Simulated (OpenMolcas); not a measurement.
# Single-point calculation of PF5 (charge +1) (part 2 of 2)

The same run, continued: PF5, charge +1, multiplicity 2; r2SCAN0/cc-pVTZ, UKS (OpenMolcas 26.06). The geometry is that of the parent species in another charge or spin state. The geometry comes from this level: GFN2-xTB.

Geometry of the input (Å):
```
F  -0.0287  -1.2015  0.9928
P  -0.0007  0.0001  -0.0002
F  -1.3287  0.5385  -0.6151
F  0.1548  -1.0103  -1.2173
F  1.3584  0.6643  -0.3787
F  -0.1551  1.0089  1.2184
```

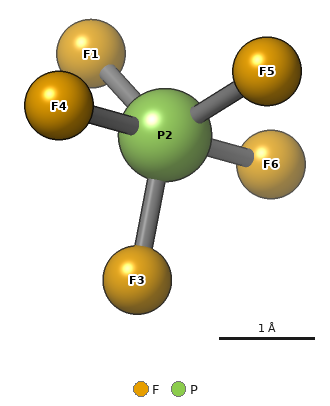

*The input geometry (ball-and-stick view, seen at a tilt; atoms are numbered from 1 in the order of the input).*

The program's output, continued
```
  13  -840.091927261 -2011.168284924   767.133432594  -5.62E-03*   3.15E-01*   1.92E-02*    1.17E+01   3.56E+02   c2DIIS       4.
  14  -840.076752752 -2011.277567461   767.257889639   1.52E-02*   7.28E-02*   9.60E-03*    1.17E+01   3.56E+02   c2DIIS       4.
  15  -840.094119918 -2011.222319375   767.185274387  -1.74E-02*   2.35E-01*   8.80E-03*    1.17E+01   3.56E+02   QNRc2DIIS    4.
  16  -840.089449199 -2011.189525241   767.157150973   4.67E-03*   1.82E-01*   3.32E-02*    1.17E+01   3.56E+02   QNRc2DIIS    4.
  17  -840.094443834 -2011.195971247   767.158602343  -4.99E-03*   8.44E-03*   2.32E-03*    1.17E+01   3.56E+02   QNRc2DIIS    4.
  18  -840.094476757 -2011.202451991   767.165050165  -3.29E-05*   1.69E-02*   1.01E-03*    1.17E+01   3.56E+02   QNRc2DIIS    4.
  19  -840.094485384 -2011.217549060   767.180138607  -8.63E-06*   6.63E-03*   3.86E-04*    1.17E+01   3.56E+02   QNRc2DIIS    4.
  20  -840.094489026 -2011.213359528   767.175945434  -3.64E-06*   7.26E-03*   2.60E-04*    1.17E+01   3.56E+02   QNRc2DIIS    4.
  21  -840.094491015 -2011.206706575   767.169290491  -1.99E-06*   2.91E-04*   2.81E-04*    1.17E+01   3.56E+02   QNRc2DIIS    4.
  22  -840.094491101 -2011.207019798   767.169603627  -8.64E-08*   9.80E-04*   2.55E-04*    1.17E+01   3.56E+02   QNRc2DIIS    4.
  23  -840.094491109 -2011.207506521   767.170090343  -7.77E-09*   5.28E-03*   1.42E-04*    1.17E+01   3.56E+02   QNRc2DIIS    4.
  24  -840.094491993 -2011.208428336   767.171011275  -8.84E-07*   1.78E-02*   1.73E-04*    1.17E+01   3.56E+02   QNRc2DIIS    4.
  25  -840.094494137 -2011.208285338   767.170866132  -2.14E-06*   1.54E-02*   1.47E-04*    1.17E+01   3.56E+02   QNRc2DIIS    4.
  26  -840.094494993 -2011.207985964   767.170565902  -8.55E-07*   4.33E-03*   2.20E-04*    1.17E+01   3.56E+02   QNRc2DIIS    4.
  27  -840.094494415 -2011.207633420   767.170213936   5.78E-07*   7.01E-03*   2.66E-04*    1.17E+01   3.56E+02   QNRc2DIIS    4.
  28  -840.094495784 -2011.206160984   767.168740131  -1.37E-06*   2.93E-03*   2.03E-04*    1.17E+01   3.56E+02   QNRc2DIIS    4.
  29  -840.094496348 -2011.207897741   767.170476323  -5.64E-07*   3.47E-02*   1.57E-04*    1.17E+01   3.56E+02   QNRc2DIIS    4.
  30  -840.094501233 -2011.208156193   767.170729891  -4.88E-06*   2.01E-01*   1.19E-04*    1.17E+01   3.56E+02   QNRc2DIIS    4.
  31  -840.094511843 -2011.205274474   767.167837562  -1.06E-05*   3.99E-02*   3.35E-04*    1.17E+01   3.56E+02   QNRc2DIIS    4.
  32  -840.094515064 -2011.208799107   767.171358974  -3.22E-06*   3.61E-02*   7.57E-05*    1.17E+01   3.56E+02   QNRc2DIIS    4.
  33  -840.094515971 -2011.208641445   767.171200405  -9.06E-07*   5.32E-03*   6.62E-05*    1.17E+01   3.56E+02   QNRc2DIIS    4.
  34  -840.094516091 -2011.209091504   767.171650344  -1.21E-07*   6.99E-04*   1.78E-05*    1.17E+01   3.56E+02   QNRc2DIIS    4.
  35  -840.094516106 -2011.208749765   767.171308590  -1.48E-08*   9.23E-04*   3.67E-06*    1.17E+01   3.56E+02   QNRc2DIIS    4.
  36  -840.094516108 -2011.208816331   767.171375154  -1.60E-09*   2.32E-04*   3.01E-06*    1.17E+01   3.56E+02   QNRc2DIIS    4.
  37  -840.094516108 -2011.208750549   767.171309372  -4.83E-10    4.33E-05*   1.09E-06*    1.17E+01   3.56E+02   QNRc2DIIS    4.
  38  -840.094516108 -2011.208844091   767.171402914  -6.07E-11    1.83E-05*   5.22E-07     1.17E+01   3.56E+02   QNRc2DIIS    4.
  39  -840.094516108 -2011.208776680   767.171335503  -2.30E-11    4.01E-06    2.61E-07     1.17E+01   3.56E+02   QNRc2DIIS    4.

       Convergence after  39 Iterations
--

 *****************************************************************************************************************************
 *                                             SCF/KS-DFT Program, Final results                                             *
 *                                                       Final Results                                                       *
 *****************************************************************************************************************************

::    Total KS-DFT energy                            -840.0945161081
      One-electron energy                           -2011.2087766798
      Two-electron energy                             767.1713355026
      Nuclear repulsion energy                        403.9429250691
      Kinetic energy (interpolated)                   836.7833532705
      Virial theorem                                    1.0039570133
      Total spin, S(S+1)                                0.7574117497
      Total spin, S                                     0.5036990334
      Max non-diagonal density matrix element           0.0000034097
      Max non-diagonal Fock matrix element              0.0000002485

      All orbitals with orbital energies smaller than  E(LUMO)+0.5 are printed

++    Molecular orbitals:
      -------------------

      Title: UKS-DFT orbitals (alpha)

      Molecular orbitals for symmetry species 1: a

          Orbital            1         2         3         4         5         6         7         8         9        10
          Energy          -78.1475  -25.3529  -25.3237  -25.3237  -25.2934  -25.2895   -7.2729   -5.3615   -5.3607   -5.3600
          Occ. No.          1.0000    1.0000    1.0000    1.0000    1.0000    1.0000    1.0000    1.0000    1.0000    1.0000

          Orbital           11        12        13        14        15        16        17        18        19        20
          Energy           -1.7145   -1.6520   -1.6470   -1.6163   -1.5951   -1.0442   -0.9467   -0.9416   -0.9207   -0.9021
          Occ. No.          1.0000    1.0000    1.0000    1.0000    1.0000    1.0000    1.0000    1.0000    1.0000    1.0000

          Orbital           21        22        23        24        25        26        27        28        29        30
          Energy           -0.8649   -0.8423   -0.8395   -0.8247   -0.8126   -0.8052   -0.7940   -0.7807   -0.7731   -0.7536
          Occ. No.          1.0000    1.0000    1.0000    1.0000    1.0000    1.0000    1.0000    1.0000    1.0000    1.0000

          Orbital           31        32        33        34        35        36        37        38        39        40
          Energy           -0.2518   -0.1710   -0.1670   -0.0500    0.0037    0.0521    0.0552    0.0834    0.1384    0.1464
          Occ. No.          0.0000    0.0000    0.0000    0.0000    0.0000    0.0000    0.0000    0.0000    0.0000    0.0000

--

      All orbitals with orbital energies smaller than  E(LUMO)+0.5 are printed

++    Molecular orbitals:
      -------------------

      Title: UKS-DFT orbitals (beta)

      Molecular orbitals for symmetry species 1: a

          Orbital            1         2         3         4         5         6         7         8         9        10
          Energy          -78.1478  -25.3417  -25.3096  -25.3096  -25.2895  -25.2862   -7.2732   -5.3620   -5.3609   -5.3605
          Occ. No.          1.0000    1.0000    1.0000    1.0000    1.0000    1.0000    1.0000    1.0000    1.0000    1.0000

          Orbital           11        12        13        14        15        16        17        18        19        20
          Energy           -1.6946   -1.6309   -1.6135   -1.6083   -1.5708   -1.0367   -0.9294   -0.9263   -0.9167   -0.8494
          Occ. No.          1.0000    1.0000    1.0000    1.0000    1.0000    1.0000    1.0000    1.0000    1.0000    1.0000

          Orbital           21        22        23        24        25        26        27        28        29        30
          Energy           -0.8349   -0.8332   -0.8229   -0.8109   -0.7849   -0.7755   -0.7532   -0.7305   -0.7253   -0.6475
          Occ. No.          1.0000    1.0000    1.0000    1.0000    1.0000    1.0000    1.0000    1.0000    1.0000    0.0000

          Orbital           31        32        33
          Energy           -0.2469   -0.1697   -0.1610
          Occ. No.          0.0000    0.0000    0.0000

--

++    Molecular charges:
      ------------------

      Mulliken charges per centre and basis function type
      ---------------------------------------------------

                            F1                      P2                      F3                      F4                      F5                      F6
                     alpha        beta       alpha        beta       alpha        beta       alpha        beta       alpha        beta       alpha        beta
      1s           1.9598      1.9554      2.4380      2.4463      1.9549      1.9537      1.9695      1.9640      1.9552      1.9538      1.9695      1.9640
      2px          0.9296      0.9239      1.2790      1.2840      0.7932      0.7933      0.9490      0.9463      0.7885      0.7882      0.9490      0.9462
      2pz          0.8767      0.7332      1.2865      1.3050      0.9067      0.8609      0.8520      0.7282      0.9242      0.8718      0.8570      0.7151
      2py          0.8408      0.7411      1.2809      1.2997      0.9072      0.8758      0.8885      0.6854      0.8973      0.8611      0.8834      0.6986
      3d2+         0.0013      0.0015      0.0992      0.1058      0.0021      0.0021      0.0009      0.0007      0.0023      0.0023      0.0008      0.0009
      3d1+         0.0009      0.0010      0.0924      0.0966      0.0020      0.0021      0.0010      0.0011      0.0017      0.0018      0.0009      0.0009
      3d0          0.0012      0.0016      0.0894      0.1037      0.0011      0.0010      0.0015      0.0018      0.0010      0.0010      0.0016      0.0016
      3d1-         0.0027      0.0028      0.1096      0.1150      0.0008      0.0008      0.0023      0.0023      0.0007      0.0007      0.0023      0.0023
      3d2-         0.0013      0.0014      0.0939      0.0976      0.0019      0.0020      0.0006      0.0007      0.0022      0.0023      0.0008      0.0008
      4f3+         0.0000      0.0000      0.0206      0.0210      0.0000      0.0000      0.0000      0.0000      0.0001      0.0001      0.0000      0.0000
      4f2+         0.0001      0.0001      0.0232      0.0240      0.0000      0.0000      0.0000      0.0000      0.0000      0.0000      0.0000      0.0001
      4f1+         0.0000      0.0000      0.0155      0.0160      0.0000      0.0000      0.0000      0.0000      0.0000      0.0000      0.0000      0.0000
      4f0          0.0000      0.0000      0.0171      0.0184      0.0000      0.0000      0.0000      0.0000      0.0000      0.0000      0.0000      0.0000
      4f1-         0.0000      0.0001      0.0270      0.0294      0.0000      0.0000      0.0000      0.0001      0.0000      0.0000      0.0000      0.0001
      4f2-         0.0000      0.0000      0.0255      0.0260      0.0000      0.0000      0.0000      0.0000      0.0000      0.0000      0.0000      0.0000
      4f3-         0.0000      0.0000      0.0134      0.0125      0.0000      0.0001      0.0000      0.0000      0.0001      0.0001      0.0000      0.0000
      Total        4.6146      4.3621      6.9112      7.0010      4.5701      4.4920      4.6654      4.3308      4.5734      4.4833      4.6654      4.3309
      Total              8.9767                 13.9121                  9.0621                  8.9962                  9.0567                  8.9962

      Charge            0.0233                  1.0879                 -0.0621                  0.0038                 -0.0567                  0.0038

      Total electronic charge=   59.000000

      Total            charge=    1.000000
--

++    Molecular orbitals:
      -------------------

      Title: Natural orbitals

      Molecular orbitals for symmetry species 1: a

          Orbital            1         2         3         4         5         6         7         8         9        10
          Energy          -78.1477  -25.3075  -25.2651  -25.2502  -25.2384   -7.2790   -5.3698   -5.3609   -5.3817  -25.2381
          Occ. No.          2.0000    2.0000    2.0000    2.0000    2.0000    2.0000    2.0000    2.0000    2.0000    2.0000

          Orbital           11        12        13        14        15        16        17        18        19        20
          Energy           -1.1196   -0.8037   -0.8850   -0.8840   -1.5450   -1.5487   -0.9289   -0.7761   -0.8116   -0.9163
          Occ. No.          2.0000    2.0000    2.0000    2.0000    2.0000    2.0000    2.0000    2.0000    2.0000    2.0000

          Orbital           21        22        23        24        25        26        27        28        29        30
          Energy           -1.1390   -0.8662   -1.4775   -1.5678   -0.8414   -1.6371   -0.8763   -0.8658   -0.7941   -0.7210
          Occ. No.          2.0000    2.0000    1.9999    1.9999    1.9999    1.9999    1.9997    1.9988    1.9982    1.0000

          Orbital           31        32        33        34        35        36        37        38        39        40
          Energy            0.1746    0.2917    0.2482    1.2924    0.4691    1.9812    1.2918    0.3688    1.5434    1.0076
          Occ. No.          0.0018    0.0012    0.0003    0.0001    0.0001    0.0001    0.0001    0.0000    0.0000    0.0000

          Orbital           41        42        43        44        45        46        47        48        49        50
          Energy            1.5436    1.8818    1.4447    1.9085    1.9142    1.4674    1.5522    1.9648    2.0076    7.8459
          Occ. No.          0.0000    0.0000    0.0000    0.0000    0.0000    0.0000    0.0000    0.0000    0.0000    0.0000

          Orbital           51        52        53        54        55        56        57        58        59        60
          Energy            7.9680    7.9823    7.9805    7.9598    2.3159    2.5236    2.9959    1.7010    2.1195    0.4357
          Occ. No.          0.0000    0.0000    0.0000    0.0000    0.0000    0.0000    0.0000    0.0000    0.0000    0.0000

          Orbital           61        62        63        64        65        66        67        68        69        70
          Energy            0.9982    1.5916    0.6579    0.8965    0.7609    1.4785    0.6663    1.1139    3.4489    1.1794
          Occ. No.          0.0000    0.0000    0.0000    0.0000    0.0000    0.0000    0.0000    0.0000    0.0000    0.0000

          Orbital           71        72        73        74        75        76        77        78        79        80
          Energy            9.7149    9.3864    5.5910    2.4443    5.7102    3.4996    3.7456    2.2748    0.7891    6.2115
          Occ. No.          0.0000    0.0000    0.0000    0.0000    0.0000    0.0000    0.0000    0.0000    0.0000    0.0000

          Orbital           81        82        83        84        85        86        87        88        89        90
          Energy            5.9679    2.4540    2.0072    4.9044    4.5674    1.2817    6.1737    1.7285    6.0668    5.3586
          Occ. No.          0.0000    0.0000    0.0000    0.0000    0.0000    0.0000    0.0000    0.0000    0.0000    0.0000

          Orbital           91        92        93        94        95        96        97        98        99       100
          Energy            2.2050    6.0352    4.4302    6.1590    6.2875    9.5804    6.5979    6.5339    9.9255    4.5019
          Occ. No.          0.0000    0.0000    0.0000    0.0000    0.0000    0.0000    0.0000    0.0000    0.0000    0.0000

          Orbital          101       102       103       104       105       106       107       108       109       110
          Energy            4.4307    2.1228    2.3019    4.6411    8.5300    6.2692    6.1439    4.8134    5.9446    8.3144
          Occ. No.          0.0000    0.0000    0.0000    0.0000    0.0000    0.0000    0.0000    0.0000    0.0000    0.0000

          Orbital          111       112       113       114       115       116       117       118       119       120
          Energy            8.4548    5.8753    2.1443    6.4908    4.3800    7.7830    6.8291    1.5749    6.6212    6.4035
          Occ. No.          0.0000    0.0000    0.0000    0.0000    0.0000    0.0000    0.0000    0.0000    0.0000    0.0000

          Orbital          121       122       123       124       125       126       127       128       129       130
          Energy            8.5793    6.5491    6.6296    4.4828    6.6697    6.4071    4.5871    1.7033    8.5255    4.7241
          Occ. No.          0.0000    0.0000    0.0000    0.0000    0.0000    0.0000    0.0000    0.0000    0.0000    0.0000

          Orbital          131       132       133       134       135       136       137       138       139       140
          Energy            6.7356    4.4068    4.3963    8.2938    6.6528    6.7519    1.6534    8.7274    8.4095    6.6841
          Occ. No.          0.0000    0.0000    0.0000    0.0000    0.0000    0.0000    0.0000    0.0000    0.0000    0.0000

          Orbital          141       142       143
          Energy            8.3258    8.1942    8.0471
          Occ. No.          0.0000    0.0000    0.0000

--

++    Molecular properties:
      ---------------------

      Charge (e):
                      =    1.0000
      Dipole Moment (debye):
      Origin of the operator (angstrom)=   -0.0001    0.0000   -0.0000
                   X=  2.0091E-02               Y= -5.1979E-01               Z=  4.3346E-01           Total=  6.7711E-01
      Center of Charge (angstrom)
                     X=    0.00411811               Y=   -0.10820174               Z=    0.09022704
      Quadrupole Moment (debye*angstrom):
      Origin of the operator (angstrom)=   -0.0001    0.0000   -0.0000
                  XX= -3.2079E+01              XY= -2.2504E-02              XZ= -1.3489E-01              YY= -3.0713E+01
                  YZ= -1.3294E-01              ZZ= -3.0777E+01
      In traceless form (debye*angstrom)
                  XX= -1.3340E+00              XY= -3.3756E-02              XZ= -2.0233E-01              YY=  7.1486E-01
                  YZ= -1.9941E-01              ZZ=  6.1912E-01
--

--- Stop Module: scf /rc=_RC_ALL_IS_WELL_ ---
--- Module scf spent 2 minutes 47 seconds ---

.##################.
.# Happy landing! #.
.##################.

    Timing: Wall=173.05 User=170.41 System=2.61
```

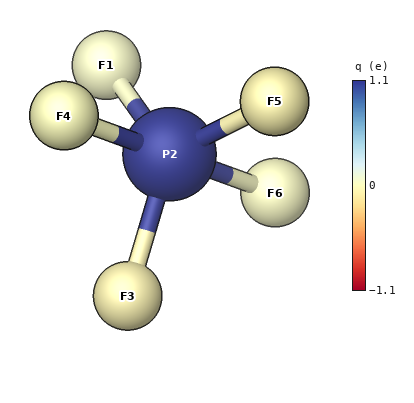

*Mulliken charges, as the colour of each atom (ball-and-stick view, seen at a tilt; atoms are numbered from 1 in the order of the input).*

By element: F −0.06 to +0.02 and P +1.09 e.

Key numbers

- outcome: converged
- total energy: −840.094516 hartree
- basis functions: 184
- ⟨S²⟩: 0.757
- wall time: 2.9 min
- peak memory: 0.2 GiB

Hardware: one thread of Arm Neoverse V2. The host was shared with other jobs.
